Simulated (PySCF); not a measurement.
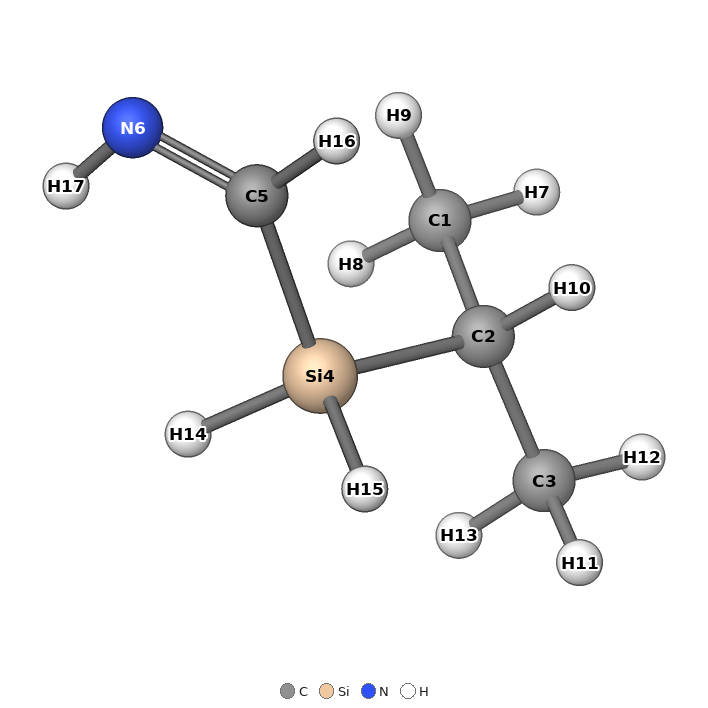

The geometry was computed by an optimisation with PBE0-D3(BJ)/def2-SVP. No frequency run is at hand to confirm it as a minimum. Properties computed with delta-SCF UKS SCAN, pcX-2 on the ionised atom, pcseg-1 elsewhere, spin-free X2C (PySCF 2.14.0).

Give the core-electron binding energies (to vacuum; p and d levels without spin–orbit splitting) of C1 1s, C2 1s, Si4 1s, Si4 2p, C5 1s, N6 1s.

| atom | level | binding energy (eV) |
| --- | --- | --- |
| C1 | 1s | 290.7 |
| C2 | 1s | 290.4 |
| Si4 | 1s | 1846.2 |
| Si4 | 2p | 106.7 |
| C5 | 1s | 291.4 |
| N6 | 1s | 404.6 |

Time and hardware: the PySCF run behind this (17 atoms in its input) took 1.8 min (wall time) on one thread of Intel Xeon at 2.7 GHz, with a peak memory of 0.63 GiB. The host was shared with other jobs, which can slow a run.
